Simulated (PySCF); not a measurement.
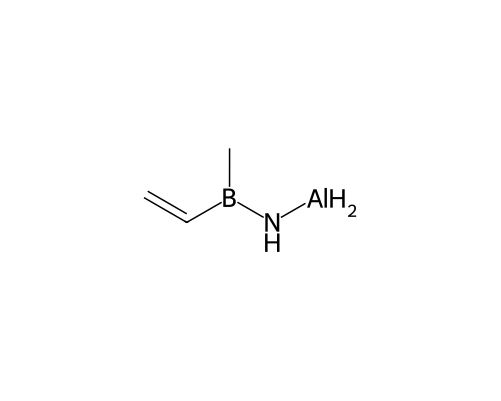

Write the SMILES.

Answer. C=CB(C)[NH][AlH2]

Give the formula, hydrogens included.

Answer. C3H9AlBN.

An optimisation with GFN2-xTB gave a structure of which point group?

Answer. C1. Other conformers may differ.

The parts below concern this one geometry. Atoms keep their numbers from picture to picture. The geometry was computed by an optimisation with GFN2-xTB. No frequency run is at hand to confirm it as a minimum.

Geometry

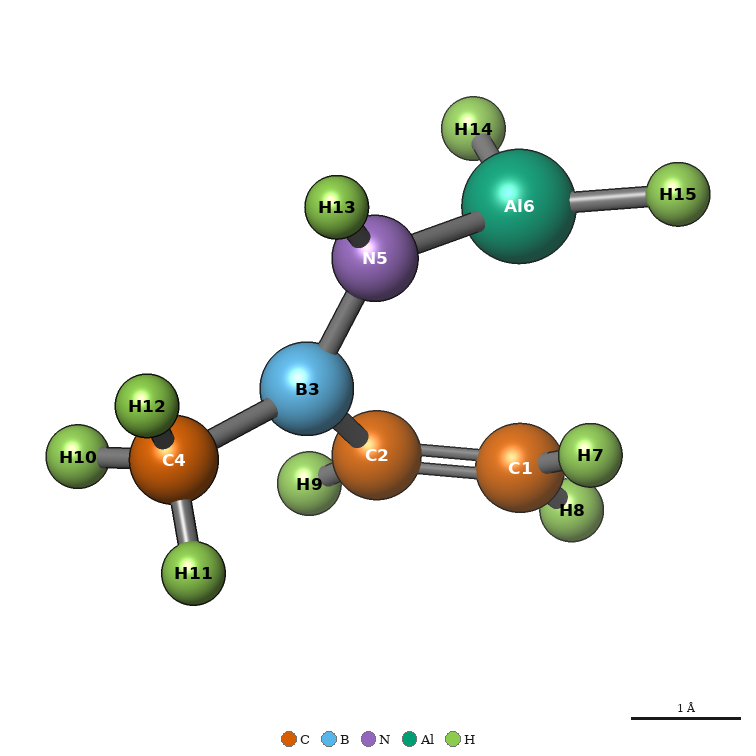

Numbered structure. No frequency run is at hand to confirm it as a minimum.

List the bonds and their lengths.

| bond | length (Å) |
| --- | --- |
| C1–C2 | 1.338 |
| C1–H7 | 1.088 |
| C1–H8 | 1.082 |
| C2–B3 | 1.575 |
| C2–H9 | 1.085 |
| B3–C4 | 1.585 |
| B3–N5 | 1.407 |
| C4–H10 | 1.089 |
| C4–H11 | 1.088 |
| C4–H12 | 1.088 |
| N5–Al6 | 1.830 |
| N5–H13 | 1.015 |
| Al6–H14 | 1.546 |
| Al6–H15 | 1.546 |

Spin–spin coupling

No frequency run is at hand to confirm it as a minimum. Method: B3LYP/pcJ-1 indirect spin-spin coupling, non-relativistic, gas phase (PySCF 2.14.0). Isotopes: 27Al, 11B, 13C, 1H, 15N.

Give the spin–spin coupling constants of these pairs, with the number of bonds between them: B3/C4, C1/B3, B3/H10, B3/Al6, B3/H9, C1/N5, B3/H8, N5/H10, N5/H9.

| pair | bonds apart | J (Hz) |
| --- | --- | --- |
| B3, C4 | 1 | 58.4 |
| C1, B3 | 2 | 0.6 |
| B3, H10 | 2 | −5.6 |
| B3, Al6 | 2 | −2.4 |
| B3, H9 | 2 | 3.1 |
| C1, N5 | 3 | −1.3 |
| B3, H8 | 3 | 9.0 |
| N5, H10 | 3 | −1.4 |
| N5, H9 | 3 | −2.3 |

Dipole moment

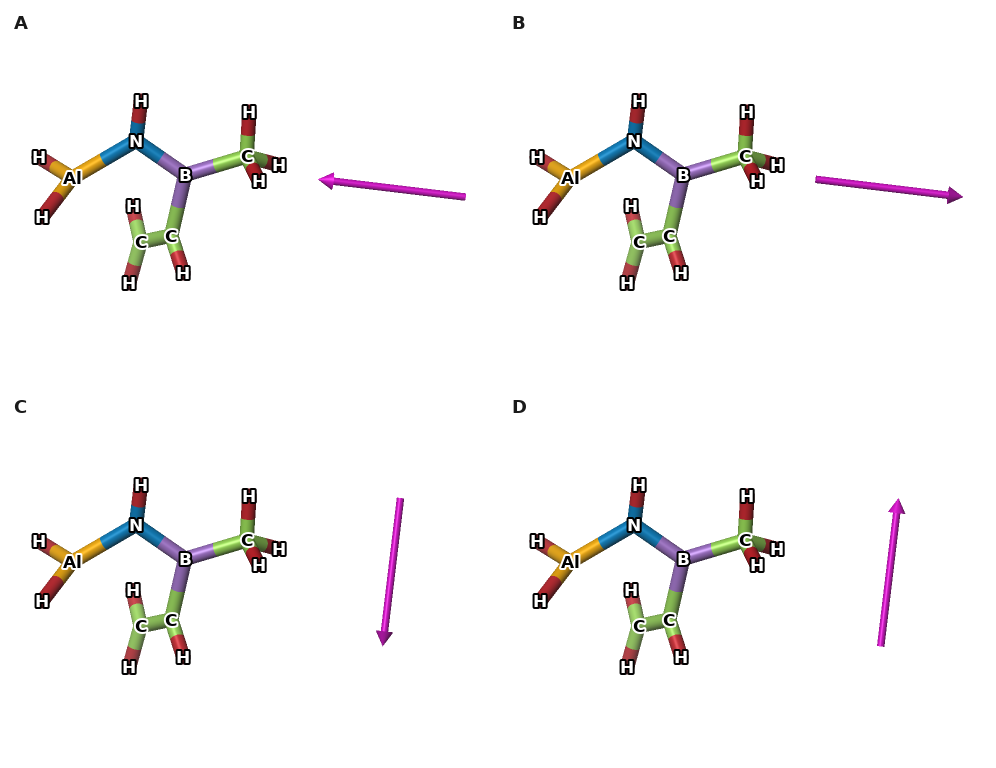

The same molecule four times, each with an arrow. No frequency run is at hand to confirm it as a minimum. Method: B3LYP/pcJ-1, gas phase (PySCF 2.14.0).

Which arrow points along the dipole moment, from the negative to the positive end?

Answer. B. The dipole moment is 1.49 D.

Quadrupole coupling

No frequency run is at hand to confirm it as a minimum. Electric field gradients from the ground-state density, B3LYP/pcJ-1 (PySCF 2.14.0), non-relativistic apart from any core potentials.

Give the largest field-gradient component, the quadrupole coupling constant and the asymmetry for 11B at B3 (Q = 40.59 mb), 14N at N5 (Q = 20.44 mb), 27Al at Al6 (Q = 146.6 mb).

| atom | V_zz (a.u.) | e²qQ/h (MHz) | η |
| --- | --- | --- | --- |
| B3 | 0.386 | 3.68 | 0.13 |
| N5 | 0.415 | 1.99 | 0.23 |
| Al6 | 1.236 | 42.6 | 0.22 |

The geometry is semi-empirical. Around Al, B such bond lengths and angles can be off by a tenth of an ångström or more and by several degrees, and values that hang on the shape move with them.

Run time: the B3LYP/pcJ-1 indirect spin-spin coupling run behind this (15 atoms in its input) took 62 s of wall time on one thread of Arm Neoverse V1, with a peak memory of 1 GiB. The host was shared, so the time is rough.
